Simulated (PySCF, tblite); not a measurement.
# C3H4N2: changes of charge

What do calculations give for the changes of charge of C3H4N2 (`CC(=N)C#N`)?

Programs: tblite 0.8.0 and PySCF 2.14.0, with routines of our own; each step states its level. All values are computed. Atoms count from 0.

## (1) The system as given

9 atoms, charge 0, multiplicity 1; geometry from: start built from the parent or by distance geometry.

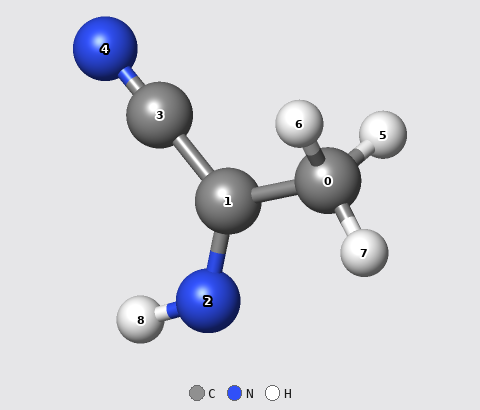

The starting geometry (carbon grey, nitrogen blue, hydrogen white).

## (2) Optimising the geometry with GFN2-xTB

What the job is given:

```
{"job": {"kind": "relax", "xc": "GFN2-xTB", "basis": "xTB"}, "charge": 0, "multiplicity": 1}
C     -1.184900    -0.055500     0.143400
C      0.284300    -0.152300    -0.028900
N      0.804400    -1.342100     0.109600
C      1.099700     1.011700    -0.284600
N      1.763100     1.915200    -0.465500
H     -1.389200     0.548800     1.044100
H     -1.491100     0.575400    -0.751000
H     -1.677000    -1.023300     0.175800
H      1.817800    -1.465800     0.006600
```

On the command line:

```
OMP_NUM_THREADS=1 python redox_run.py task.json out
```

This one command runs all jobs of the session in turn.

The program printed:

```text
step      E/eV     max force
  0    -386.92627    3.449
  1    -386.96350    4.167
  2    -387.07054    2.342
  3    -387.08226    1.808
  4    -387.11441    0.394
  5    -387.12411    0.302
  6    -387.13138    0.267
  7    -387.13367    0.170
  8    -387.13557    0.111
  9    -387.13684    0.110
 10    -387.13737    0.059
 11    -387.13763    0.044
 12    -387.13790    0.060
 13    -387.13815    0.073
 14    -387.13834    0.045
 15    -387.13847    0.038
 16    -387.13860    0.041
 17    -387.13873    0.058
 18    -387.13883    0.041
 19    -387.13887    0.016
 20    -387.13890    0.017
 21    -387.13894    0.032
 22    -387.13899    0.041
 23    -387.13904    0.031
 24    -387.13909    0.021
 25    -387.13912    0.022
 26    -387.13916    0.034
 27    -387.13921    0.042
 28    -387.13929    0.041
 29    -387.13941    0.044
 30    -387.13955    0.044
 31    -387.13966    0.028
 32    -387.13976    0.032
 33    -387.13987    0.040
 34    -387.14001    0.052
 35    -387.14012    0.043
 36    -387.14018    0.019
 37    -387.14020    0.015
 38    -387.14022    0.016
 39    -387.14026    0.024
 40    -387.14030    0.029
 41    -387.14036    0.026
 42    -387.14042    0.022
 43    -387.14049    0.024
 44    -387.14055    0.029
 45    -387.14062    0.033
 46    -387.14068    0.031
 47    -387.14071    0.022
 48    -387.14073    0.010
 49    -387.14074    0.007
```

Step by step: (not every step is listed)

```csv
step,energy from step 0 (eV),largest force (eV/Å)
0,0.0000,3.4488
1,-0.0372,4.1665
2,-0.1443,2.3422
3,-0.1560,1.8080
4,-0.1881,0.3935
5,-0.1978,0.3019
6,-0.2051,0.2668
7,-0.2074,0.1700
8,-0.2093,0.1105
11,-0.2114,0.0439
14,-0.2121,0.0454
17,-0.2125,0.0580
20,-0.2126,0.0168
23,-0.2128,0.0311
26,-0.2129,0.0337
29,-0.2131,0.0441
32,-0.2135,0.0319
35,-0.2139,0.0435
38,-0.2140,0.0163
41,-0.2141,0.0262
44,-0.2143,0.0291
45,-0.2144,0.0328
46,-0.2144,0.0311
47,-0.2144,0.0220
48,-0.2145,0.0104
49,-0.2145,0.0075
```

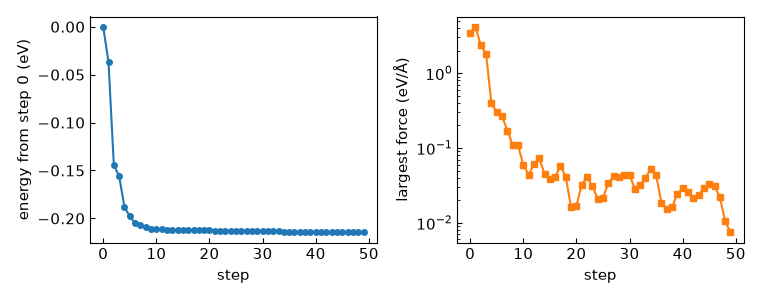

Energy and largest force along the relaxation.

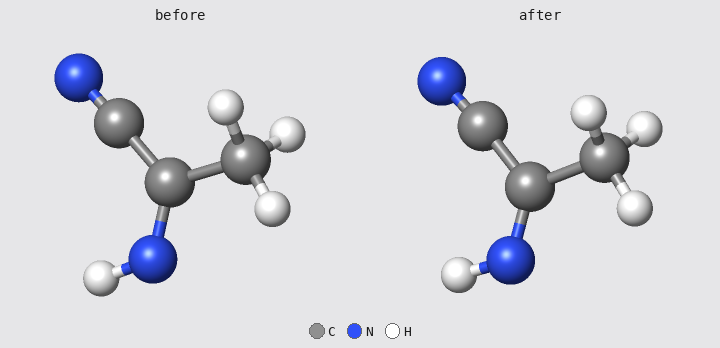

The geometry before (left) and after (right).

Distances of close pairs at the start and the end, largest changes first:

| bond | before (Å) | after (Å) | change (Å) |
| --- | --- | --- | --- |
| C0–H6 | 1.137 | 1.090 | -0.047 |
| C1–N2 | 1.306 | 1.262 | -0.044 |
| C0–H5 | 1.104 | 1.090 | -0.014 |
| C3–N4 | 1.135 | 1.146 | +0.011 |
| C0–C1 | 1.482 | 1.492 | +0.009 |
| N2–H8 | 1.026 | 1.018 | -0.008 |
| C1–C3 | 1.444 | 1.438 | -0.006 |
| C0–H7 | 1.086 | 1.086 | -0.000 |

The final coordinates are the input of the step that follows.

## (3) Infrared spectrum with GFN2-xTB

What the job is given:

```
{"job": {"kind": "ir", "xc": "GFN2-xTB", "basis": "xTB"}, "charge": 0, "multiplicity": 1}
C     -1.169321    -0.011336     0.120828
C      0.303052    -0.209311    -0.013202
N      0.814189    -1.360939     0.051463
C      1.079972     0.982173    -0.221431
N      1.765830     1.884272    -0.393245
H     -1.382029     0.641314     0.967191
H     -1.560666     0.467161    -0.776554
H     -1.649713    -0.974554     0.266618
H      1.825810    -1.406792    -0.052028
```

The program printed:

```text
mode    cm-1     km/mol
  1     133.0      2.58
  2     155.8     11.29
  3     244.6     19.08
  4     380.9     10.80
  5     561.6     12.40
  6     582.9      0.32
  7     784.9      0.02
  8     856.7     75.59
  9    1006.4     17.25
 10    1030.8      0.39
 11    1085.1     51.14
 12    1288.8     89.14
 13    1379.3     21.10
 14    1445.2     16.31
 15    1448.1     12.55
 16    1696.1    105.29
 17    2365.6     57.62
 18    3010.6      8.22
 19    3021.7      4.46
 20    3065.7      6.52
 21    3343.4      5.49
ZPE 172.785  H(298)-E 189.939  G(298)-E 97.829 kJ/mol  S 308.94 J/(mol K)
```

Which atoms move in the most intense modes:

```csv
cm⁻¹,km/mol,atoms
245,19.1,"C3 43 %, N4 22 %, C1 17 %"
857,75.6,"H8 67 %, N2 12 %"
1006,17.2,"C0 26 %, H7 18 %, H5 17 %, H6 16 %"
1085,51.1,"H8 45 %, C1 18 %, H7 12 %"
1289,89.1,"C1 44 %, H8 32 %"
1379,21.1,"H6 27 %, H5 27 %, C0 22 %, H7 21 %"
1696,105.3,"C1 60 %, N2 36 %"
2366,57.6,"C3 59 %, N4 40 %"
```

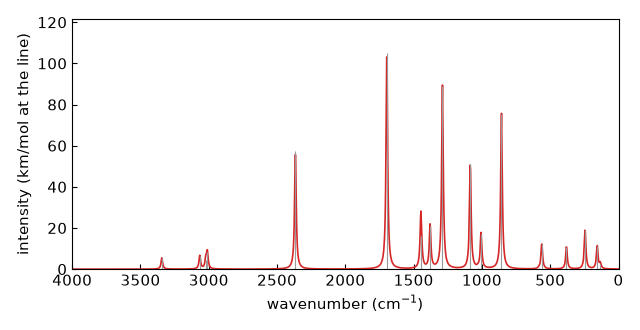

The infrared spectrum from these modes, unscaled. Lines are broadened to a width of 14 cm⁻¹ (Lorentzian).

## (4) Relaxing the molecule at PBE0-D3(BJ)/def2-SVP

Settings changed since step 3:

```diff
@@ -1,2 +1,2 @@
-{"job": {"kind": "ir", "xc": "GFN2-xTB", "basis": "xTB"}, "charge": 0, "multiplicity": 1}
+{"job": {"xc": "PBE0", "basis": "def2-SVP", "d3": "d3bj", "grid": 1, "kind": "geom"}, "charge": 0, "multiplicity": 1}
 C     -1.169321    -0.011336     0.120828
```

The program printed:

```text
step   0  E = -225.75807029  max force = 0.026707
step   1  E = -225.75986268  max force = 0.002830
step   2  E = -225.75989130  max force = 0.000567
step   3  E = -225.75989229  max force = 0.000174
optimisation converged
```

It took 14 s on 1 thread of Intel Xeon Platinum 8375C at 2.90GHz, shared host.

The steps of the relaxation:

```
step  energy from step 0 (eV)  largest force component (eV/Å)
   0                   0.0000                          1.3733
   1                  -0.0488                          0.1455
   2                  -0.0496                          0.0292
   3                  -0.0496                          0.0089
```

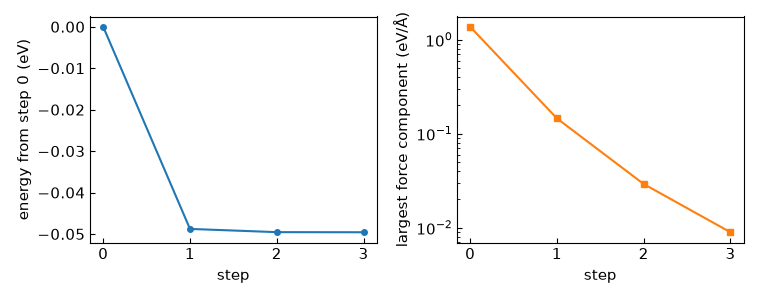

Energy and force, step by step.

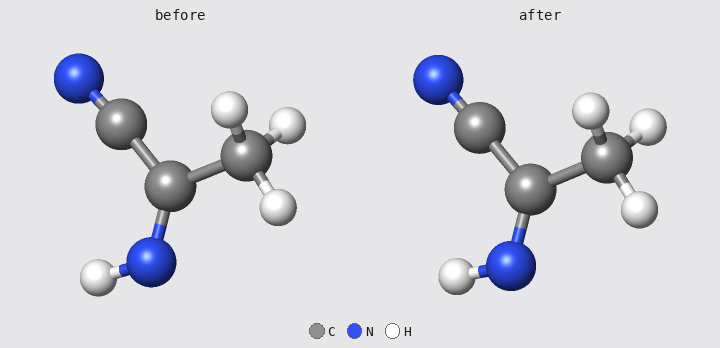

Before and after, at one scale.

Distances of close pairs at the start and the end, largest changes first:

```csv
bond,before (Å),after (Å),change (Å)
C1–C3,1.438,1.458,+0.020
C3–N4,1.146,1.159,+0.012
C0–H6,1.090,1.101,+0.011
C0–H5,1.090,1.101,+0.011
C0–H7,1.086,1.097,+0.011
C1–N2,1.262,1.272,+0.010
N2–H8,1.018,1.024,+0.006
C0–C1,1.492,1.495,+0.004
```

The final coordinates are the input of the step that follows.

| at the end point | value |
| --- | --- |
| point group (found at 0.08 Å tolerance) | Cs |
| rotational constants (GHz, main isotopes) | 9.866, 4.171, 2.987 |
| dipole moment (D) | 1.80 |

## (5) Harmonic vibrations (C3H4N2): PBE0-D3(BJ)/def2-SVP

What the job is given:

```
{"job": {"xc": "PBE0", "basis": "def2-SVP", "d3": "d3bj", "grid": 2, "kind": "hessian"}, "charge": 0, "multiplicity": 1}
C     -1.172980    -0.011096     0.130686
C      0.298608    -0.232630    -0.015581
N      0.812865    -1.394418     0.041067
C      1.108274     0.960895    -0.227766
N      1.771729     1.895378    -0.398298
H     -1.380691     0.652536     0.984482
H     -1.580668     0.476077    -0.768778
H     -1.664271    -0.979775     0.284023
H      1.829163    -1.356799    -0.079187
```

The program printed:

```text
coarse grid: 7864 points
cycle   1  E = -225.6666832858  dE =  5.601e-01  |g| = 5.279e-01  |ddm| = 3.352e+00
cycle   2  E = -225.4483988624  dE =  2.183e-01  |g| = 1.138e+00  |ddm| = 1.437e+00
cycle   3  E = -225.7307389669  dE = -2.823e-01  |g| = 1.119e-01  |ddm| = 9.279e-01
cycle   4  E = -225.7329316199  dE = -2.193e-03  |g| = 5.903e-02  |ddm| = 1.432e-01
cycle   5  E = -225.7335854769  dE = -6.539e-04  |g| = 2.661e-02  |ddm| = 6.319e-02
cycle   6  E = -225.7337563204  dE = -1.708e-04  |g| = 3.122e-03  |ddm| = 2.882e-02
cycle   7  E = -225.7337587379  dE = -2.418e-06  |g| = 6.411e-04  |ddm| = 3.955e-03
final grid: 77096 points
cycle   8  E = -225.7599082400  dE = -1.462e-05  |g| = 5.118e-03  |ddm| = 2.470e-02
cycle   9  E = -225.7599073105  dE =  9.295e-07  |g| = 5.641e-03  |ddm| = 1.035e-02
cycle  10  E = -225.7599146749  dE = -7.364e-06  |g| = 1.152e-03  |ddm| = 6.013e-03
cycle  11  E = -225.7599149795  dE = -3.046e-07  |g| = 2.991e-04  |ddm| = 1.277e-03
cycle  12  E = -225.7599149976  dE = -1.807e-08  |g| = 9.027e-05  |ddm| = 2.998e-04
cycle  13  E = -225.7599149988  dE = -1.190e-09  |g| = 5.745e-05  |ddm| = 1.219e-04
cycle  14  E = -225.7599149995  dE = -7.620e-10  |g| = 6.905e-06  |ddm| = 4.726e-05
cycle  15  E = -225.7599149995  dE = -9.322e-12  |g| = 1.067e-06  |ddm| = 9.109e-06
converged SCF energy = -225.7599149995

mode    cm-1
  1     161.0
  2     188.4
  3     280.2
  4     429.6
  5     590.6
  6     617.9
  7     770.6
  8     942.6
  9    1003.7
 10    1069.8
 11    1124.2
 12    1332.9
 13    1405.1
 14    1435.4
 15    1443.0
 16    1755.5
 17    2386.9
 18    3064.9
 19    3154.4
 20    3203.1
 21    3517.4
ZPE 178.705  H(298)-E 195.180  G(298)-E 104.538 kJ/mol  S 304.01 J/(mol K)
```

Run time: 1.8 min. Hardware: 1 thread of Intel Xeon Platinum 8375C at 2.90GHz, shared host; peak memory 1.4 GiB.

Zero-point energy 178.71 kJ/mol (xTB gave 172.78).

## (6) Single point (C₃H₄N₂): B3LYP-D3(BJ)/ma-def2-TZVP

Geometry: PBE0-D3(BJ)/def2-SVP.

Settings changed since step 5:

```diff
@@ -1,2 +1,2 @@
-{"job": {"xc": "PBE0", "basis": "def2-SVP", "d3": "d3bj", "grid": 2, "kind": "hessian"}, "charge": 0, "multiplicity": 1}
+{"job": {"kind": "sp", "xc": "B3LYP", "basis": "ma-def2-TZVP", "d3": "d3bj", "grid": 2}, "charge": 0, "multiplicity": 1}
 C     -1.172980    -0.011096     0.130686
```

The program printed:

```text
coarse grid: 7864 points
cycle   1  E = -226.2253794886  dE =  5.624e-01  |g| = 5.786e-01  |ddm| = 2.444e+00
cycle   2  E = -225.9456176193  dE =  2.798e-01  |g| = 1.291e+00  |ddm| = 1.659e+00
cycle   3  E = -226.2958818217  dE = -3.503e-01  |g| = 1.638e-01  |ddm| = 9.866e-01
cycle   4  E = -226.3007606549  dE = -4.879e-03  |g| = 7.756e-02  |ddm| = 1.709e-01
cycle   5  E = -226.3017358820  dE = -9.752e-04  |g| = 4.107e-02  |ddm| = 7.990e-02
cycle   6  E = -226.3021255448  dE = -3.897e-04  |g| = 4.595e-03  |ddm| = 3.787e-02
cycle   7  E = -226.3021303202  dE = -4.775e-06  |g| = 9.898e-04  |ddm| = 4.397e-03
final grid: 77096 points
cycle   8  E = -226.2956452310  dE = -3.019e-05  |g| = 4.715e-03  |ddm| = 8.191e-02
cycle   9  E = -226.2956425111  dE =  2.720e-06  |g| = 5.825e-03  |ddm| = 9.645e-03
cycle  10  E = -226.2956499571  dE = -7.446e-06  |g| = 1.141e-03  |ddm| = 5.460e-03
cycle  11  E = -226.2956502088  dE = -2.518e-07  |g| = 4.340e-04  |ddm| = 1.108e-03
cycle  12  E = -226.2956502457  dE = -3.688e-08  |g| = 1.418e-04  |ddm| = 3.550e-04
cycle  13  E = -226.2956502492  dE = -3.485e-09  |g| = 7.051e-05  |ddm| = 1.476e-04
converged SCF energy = -226.2956502492
```

It took 9.4 s on 1 thread of Intel Xeon Platinum 8375C at 2.90GHz, shared host.

## (7) Single point (C3H4N2+ (doublet)): B3LYP-D3(BJ)/ma-def2-TZVP

Geometry: PBE0-D3(BJ)/def2-SVP, that of another charge or spin state.

Settings changed since step 6:

```diff
@@ -1,2 +1,2 @@
-{"job": {"kind": "sp", "xc": "B3LYP", "basis": "ma-def2-TZVP", "d3": "d3bj", "grid": 2}, "charge": 0, "multiplicity": 1}
+{"job": {"kind": "sp", "xc": "B3LYP", "basis": "ma-def2-TZVP", "d3": "d3bj", "grid": 2}, "charge": 1, "multiplicity": 2}
 C     -1.172980    -0.011096     0.130686
```

The program printed:

```text
final grid: 77096 points
cycle   1  E = -225.8897863121  dE = -4.725e-10  |g| = 1.277e-05  |ddm| = 3.326e-05
converged SCF energy = -225.8897863121
```

It took 62 s on 1 thread of Intel Xeon Platinum 8375C at 2.90GHz, shared host.

(Part 1 of 4 ends here.)
